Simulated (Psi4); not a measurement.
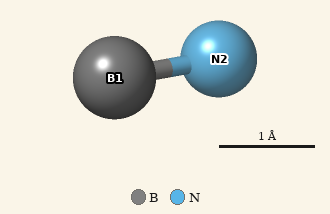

*The input geometry (ball-and-stick view, seen at a tilt; atoms are numbered from 1 in the order of the input).*

Bond lengths as drawn: B–N 1.27 Å.

## Run report: BN, geometry relaxation (part 1 of 3)

- system: BN (boron nitride), multiplicity 3
- method: TPSS/def2-TZVP, UKS, dispersion D4 (Psi4 1.11)

The atoms were displaced at random from an optimised geometry.

### Input (calc.inp)
```
memory 1600 mb

molecule {
  0 3
  B      0.030193    -0.028447    -0.064951
  N      0.023475     0.028899     1.207979
  symmetry c1
}

set globals {
  basis        def2-TZVP
  reference    uks
  geom_maxiter 60
}

result, w = optimize('tpss-d4', return_wfn=True)
print_variables()
```

Machine: 1 thread of Intel Xeon (Granite Rapids), 12 GiB of memory available, shared host.

Launched with:
```bash
psi4 calc.inp calc.out -n 1
```

### Output
```
Psi4 1.11 release

gradient() will perform analytic gradient computation.

   => Loading Basis Set <=

    Name: DEF2-TZVP
    Role: ORBITAL
    Keyword: BASIS

   => TPSS-D4(BJ,EEQ)ATM: Empirical Dispersion <=

        a1 =       0.428223
        a2 =       4.542571
       alp =      16.000000
        s6 =       1.000000
        s8 =       1.765964
        s9 =       1.000000
        ga =       3.000000
        gc =       2.000000
        wf =       6.000000

         ---------------------------------------------------------
                                   SCF
                              UKS Reference
                        1 Threads,   1525 MiB Core
         ---------------------------------------------------------

  ==> Geometry <==

    Molecular point group: c1
    Full point group: C_inf_v

    Geometry (in Angstrom), charge = 0, multiplicity = 3:

       Center              X                  Y                   Z               Mass
    ------------   -----------------  -----------------  -----------------  -----------------
         B           -0.000000000000    -0.000000000000    -0.713377153764    11.009305360000
         N            0.000000000000     0.000000000000     0.560861630821    14.003074004430

  Running in c1 symmetry.

  Rotational constants: A = ************  B =      1.68448  C =      1.68448 [cm^-1]
  Rotational constants: A = ************  B =  50499.52174  C =  50499.52174 [MHz]
  Nuclear repulsion =   14.535111156176137

  Charge       = 0
  Multiplicity = 3
  Electrons    = 12
  Nalpha       = 7
  Nbeta        = 5

  ==> Algorithm <==

  SCF Algorithm Type is DF.
  DIIS enabled.
  MOM disabled.
  Fractional occupation disabled.
  Guess Type is SAD.
  Energy threshold   = 1.00e-08
  Density threshold  = 1.00e-08
  Integral threshold = 1.00e-12

  ==> Primary Basis <==

  Basis Set: DEF2-TZVP
    Blend: DEF2-TZVP
    Number of shells: 22
    Number of basis functions: 62
    Number of Cartesian functions: 72
    Spherical Harmonics?: true
    Max angular momentum: 3

  ==> DFT Potential <==

   => LibXC <=

    Version 7.1.2

   => Composite Functional: TPSS-D4BJEEQATM <=

    TPSS Meta-GGA XC Functional

    Deriv               =              1
    GGA                 =           TRUE
    Meta                =           TRUE

    Exchange Hybrid     =          FALSE
    MP2 Hybrid          =          FALSE

   => Exchange Functionals <=

    1.0000   XC_MGGA_X_TPSS

   => Correlation Functionals <=

    1.0000   XC_MGGA_C_TPSS

   => LibXC Density Thresholds  <==

    XC_MGGA_C_TPSS:  1.00E-15
    XC_MGGA_X_TPSS:  1.00E-15

   => Molecular Quadrature <=

    Radial Scheme          =       TREUTLER
    Pruning Scheme         =           NONE
    Nuclear Scheme         =       TREUTLER

    Blocking Scheme        =         OCTREE
    BS radius alpha        =              1
    Pruning alpha          =              1
    Radial Points          =             75
    Spherical Points       =            302
    Total Points           =          43896
    Total Blocks           =            412
    Max Points             =            255
    Max Functions          =             62
    Weights Tolerance      =       1.00E-15

   => Loading Basis Set <=

    Name: (DEF2-TZVP AUX)
    Role: JKFIT
    Keyword: DF_BASIS_SCF

  ==> Integral Setup <==

  DFHelper Memory: AOs need 0.005 GiB; user supplied 0.934 GiB.
  SCF_SUBTYPE=INCORE selected. In-core MEM_DF algorithm will be used.
  Using in-core AOs.

  ==> MemDFJK: Density-Fitted J/K Matrices <==

    J tasked:                   Yes
    K tasked:                    No
    wK tasked:                   No
    Memory [MiB]:               956
    Algorithm:                 Core
    Schwarz Cutoff:           1E-12
    Mask sparsity (%):       0.0520
    Fitting Condition:        1E-10

   => Auxiliary Basis Set <=

  Basis Set: (DEF2-TZVP AUX)
    Blend: DEF2-UNIVERSAL-JKFIT
    Number of shells: 50
    Number of basis functions: 152
    Number of Cartesian functions: 182
    Spherical Harmonics?: true
    Max angular momentum: 4

  Cached 100.0% of DFT collocation blocks in 0.184 [GiB].

  Minimum eigenvalue in the overlap matrix is 6.4737271521E-04.
  Reciprocal condition number of the overlap matrix is 1.3520140859E-04.
    Using symmetric orthogonalization.

  ==> Pre-Iterations <==

  SCF Guess: Superposition of Atomic Densities via on-the-fly atomic UHF (no occupation information).

   -------------------------
    Irrep   Nso     Nmo
   -------------------------
     A         62      62
   -------------------------
    Total      62      62
   -------------------------

  ==> Iterations <==

                           Total Energy        Delta E     RMS |[F,P]|

   @DF-UKS iter SAD:   -78.93291434816813   -7.89329e+01   0.00000e+00
   @DF-UKS iter   1:   -79.24890424708677   -3.15990e-01   1.07681e-02 ADIIS/DIIS
   @DF-UKS iter   2:   -77.54936810300433    1.69954e+00   2.54001e-02 ADIIS/DIIS
   @DF-UKS iter   3:   -79.43001458183913   -1.88065e+00   3.03029e-03 ADIIS/DIIS
   @DF-UKS iter   4:   -79.45413813972378   -2.41236e-02   9.95142e-04 ADIIS/DIIS
   @DF-UKS iter   5:   -79.45653003087212   -2.39189e-03   9.65379e-05 DIIS
   @DF-UKS iter   6:   -79.45654277648630   -1.27456e-05   5.37273e-05 DIIS
   @DF-UKS iter   7:   -79.45654909555917   -6.31907e-06   1.88745e-05 DIIS
   @DF-UKS iter   8:   -79.45654986129652   -7.65737e-07   2.89258e-06 DIIS
   @DF-UKS iter   9:   -79.45654988410827   -2.28117e-08   3.34509e-07 DIIS
   @DF-UKS iter  10:   -79.45654988498232   -8.74053e-10   1.02307e-07 DIIS
   @DF-UKS iter  11:   -79.45654988506173   -7.94103e-11   2.65448e-08 DIIS
   @DF-UKS iter  12:   -79.45654988506392   -2.18847e-12   5.43192e-09 DIIS
  Energy and wave function converged.

  ==> Post-Iterations <==

   Electrons on quadrature grid:
      Nalpha   =    6.9999997923 ; deviation = -2.077e-07
      Nbeta    =    4.9999999585 ; deviation = -4.146e-08
      Ntotal   =   11.9999997509 ; deviation = -2.491e-07

   @Spin Contamination Metric:   4.692580821E-03
   @S^2 Expected:                2.000000000E+00
   @S^2 Observed:                2.004692581E+00
   @S   Expected:                1.000000000E+00
   @S   Observed:                1.000000000E+00

    Orbital Energies [Eh]
    ---------------------

    Alpha Occupied:

       1A    -14.148862     2A     -6.670731     3A     -0.800832
       4A     -0.366632     5A     -0.344320     6A     -0.297345
       7A     -0.288913

    Alpha Virtual:

       8A     -0.063321     9A     -0.038514    10A      0.055814
      11A      0.073844    12A      0.111094    13A      0.120420
      14A      0.290868    15A      0.351471    16A      0.351938
      17A      0.369538    18A      0.375784    19A      0.396537
      20A      0.478402    21A      0.492044    22A      0.506525
      23A      0.706133    24A      0.815895    25A      0.821112
      26A      0.835170    27A      0.946095    28A      1.046818
      29A      1.048489    30A      1.315473    31A      1.345664
      32A      1.569868    33A      1.646343    34A      1.646412
      35A      1.722098    36A      1.722558    37A      1.792979
      38A      1.810240    39A      1.848647    40A      1.849273
      41A      1.981799    42A      1.995755    43A      2.031738
      44A      2.055981    45A      2.470311    46A      2.499639
      47A      2.514576    48A      3.097367    49A      3.879500
      50A      3.879526    51A      4.143626    52A      4.143739
      53A      4.500240    54A      4.506904    55A      4.507246
      56A      4.544199    57A      4.794499    58A      4.883212
      59A      4.918562    60A      5.168729    61A     13.569704
      62A     31.522382

    Beta Occupied:

       1A    -14.132011     2A     -6.654559     3A     -0.746552
       4A     -0.317092     5A     -0.280012

    Beta Virtual:

       6A     -0.240500     7A     -0.189983     8A      0.000105
       9A      0.019124    10A      0.075444    11A      0.111668
      12A      0.139044    13A      0.148965    14A      0.307541
      15A      0.385982    16A      0.386715    17A      0.404351
      18A      0.412542    19A      0.416274    20A      0.497463
      21A      0.541510    22A      0.544404    23A      0.761923
      24A      0.859398    25A      0.860110    26A      0.863581
      27A      0.979267    28A      1.090440    29A      1.096855
      30A      1.369398    31A      1.374993    32A      1.608871
      33A      1.687548    34A      1.687917    35A      1.778106
      36A      1.782371    37A      1.860415    38A      1.863250
      39A      1.893615    40A      1.896935    41A      2.027758
      42A      2.059791    43A      2.073561    44A      2.093786
      45A      2.525157    46A      2.526716    47A      2.563944
      48A      3.149179    49A      3.936994    50A      3.938458
      51A      4.215541    52A      4.217831    53A      4.583602
      54A      4.586505    55A      4.601735    56A      4.606181
      57A      4.867095    58A      4.954086    59A      4.968053
      60A      5.224175    61A     13.596587    62A     31.547618

    Final Occupation by Irrep:
              A
    DOCC [     5 ]
    SOCC [     2 ]
    NA   [     7 ]
    NB   [     5 ]

  @DF-UKS Final Energy:   -79.45654988506392

   => Energetics <=

    Nuclear Repulsion Energy =             14.5351111561761375
    One-Electron Energy =                -135.4638649296809092
    Two-Electron Energy =                  52.3578452650283310
    DFT Exchange-Correlation Energy =     -10.8848617786292134
    Empirical Dispersion Energy =          -0.0007795979582770
    VV10 Nonlocal Energy =                  0.0000000000000000
    Total Energy =                        -79.4565498850639216

  UHF NO Occupations:
  HONO-2 :    5  A 1.9988213
  HONO-1 :    6  A 1.0000000
  HONO-0 :    7  A 1.0000000
  LUNO+0 :    8  A 0.0011787
  LUNO+1 :    9  A 0.0006421
  LUNO+2 :   10  A 0.0005252
  LUNO+3 :   11  A 0.0000007

Computation Completed

Properties will be evaluated at   0.000000,   0.000000,   0.000000 [a0]

Properties computed using the SCF density matrix

 Multipole Moments:

 ------------------------------------------------------------------------------------
     Multipole            Electronic (a.u.)      Nuclear  (a.u.)        Total (a.u.)
 ------------------------------------------------------------------------------------

 L = 1.  Multiply by 2.5417464519 to convert [e a0] to [Debye]
 Dipole X            :          0.0000000            0.0000000            0.0000000
 Dipole Y            :          0.0000000            0.0000000            0.0000000
 Dipole Z            :         -1.4067074            0.6786869           -0.7280205
 Magnitude           :                                                    0.7280205

 ------------------------------------------------------------------------------------

	total time  =          4 seconds =       0.07 minutes

         ------------------------------------------------------------
                                   SCF GRAD
         ------------------------------------------------------------

  ==> Geometry <==

    Molecular point group: c1
    Full point group: C_inf_v

    Geometry (in Angstrom), charge = 0, multiplicity = 3:

       Center              X                  Y                   Z               Mass
    ------------   -----------------  -----------------  -----------------  -----------------
         B           -0.000000000000    -0.000000000000    -0.713377153764    11.009305360000
         N            0.000000000000     0.000000000000     0.560861630821    14.003074004430

  Nuclear repulsion =   14.535111156176137

  ==> Basis Set <==

  Basis Set: DEF2-TZVP
    Blend: DEF2-TZVP
    Number of shells: 22
    Number of basis functions: 62
    Number of Cartesian functions: 72
    Spherical Harmonics?: true
    Max angular momentum: 3

  ==> DFJKGrad: Density-Fitted SCF Gradients <==

    Gradient:                    1
    J tasked:                  Yes
    K tasked:                   No
    wK tasked:                  No
    Integrals threads:           1
    Memory [MiB]:             1144
    Schwarz Cutoff:          1E-12
    Fitting Condition:       1E-10

   => Auxiliary Basis Set <=

  Basis Set: (DEF2-TZVP AUX)
    Blend: DEF2-UNIVERSAL-JKFIT
    Number of shells: 50
    Number of basis functions: 152
    Number of Cartesian functions: 182
    Spherical Harmonics?: true
    Max angular momentum: 4

   => Molecular Quadrature <=

    Radial Scheme          =       TREUTLER
    Pruning Scheme         =           NONE
    Nuclear Scheme         =       TREUTLER

    Blocking Scheme        =         OCTREE
    BS radius alpha        =              1
    Pruning alpha          =              1
    Radial Points          =             75
    Spherical Points       =            302
    Total Points           =          43896
    Total Blocks           =            412
    Max Points             =            255
    Max Functions          =             62
    Weights Tolerance      =       1.00E-15

  -Total Gradient:
     Atom            X                  Y                   Z
    ------   -----------------  -----------------  -----------------
       1       -0.000000000000     0.000000000000     0.069468531367
       2        0.000000000000     0.000000000000    -0.069476552811

	total time  =          1 seconds =       0.02 minutes

    			-----------------------------------------

    			 OPTKING 3.0: for geometry optimizations

    			        with contributions from

    			-----------------------------------------

	                            ===> Fragment 1 <==

	 Z (Atomic Numbers)          Masses                          Geom
	       5.000000            11.009305         -0.00000000 -0.00000000 -1.34808744
	       7.000000            14.003074          0.00000000  0.00000000  1.05987488

	 - Coordinate -           - BOHR/RAD -       - ANG/DEG -
	 R(1,2)           =         2.407962           1.274239

	        --- Internal Coordinate Step in ANG or DEG, aJ/ANG or AJ/DEG ---
	-------------------------------------------------------------------------------
	           Coordinate      Previous         Force          Change          New
	           ----------      --------        ------          ------        ------
	               R(1,2)       1.27424        0.57237        0.04868       1.32292
	-------------------------------------------------------------------------------

	                                 ==> Convergence Check <==

	Measures of convergence in internal coordinates in au.

	Criteria marked as inactive (o), active & met (*), and active & unmet ( ).

	----------------------------------------------------------------------------------------------~
	   Step    Total Energy     Delta E     Max Force     RMS Force      Max Disp      RMS Disp   ~
	----------------------------------------------------------------------------------------------~
	  Convergence Criteria     1.00e-06 *    3.00e-04 *             o    1.20e-03 *             o~
	----------------------------------------------------------------------------------------------~
	     1     -79.45654989   -7.95e+01      6.95e-02      6.95e-02 o    9.20e-02      9.20e-02 o  ~
	----------------------------------------------------------------------------------------------

Next Geometry in Ang
	Fragment 1 (Ang)

	    B  -0.0000000000  -0.0000000000  -0.7377152929
	    N   0.0000000000   0.0000000000   0.5851997700

    Structure for next step:
    Molecular point group: c1
    Full point group: C_inf_v

    Geometry (in Angstrom), charge = 0, multiplicity = 3:
```

The Psi4 run behind this (2 atoms in its input) needed 15 s of wall time on one thread of Intel Xeon 6975P-C (Granite Rapids). The machine was shared, so the time is rough.
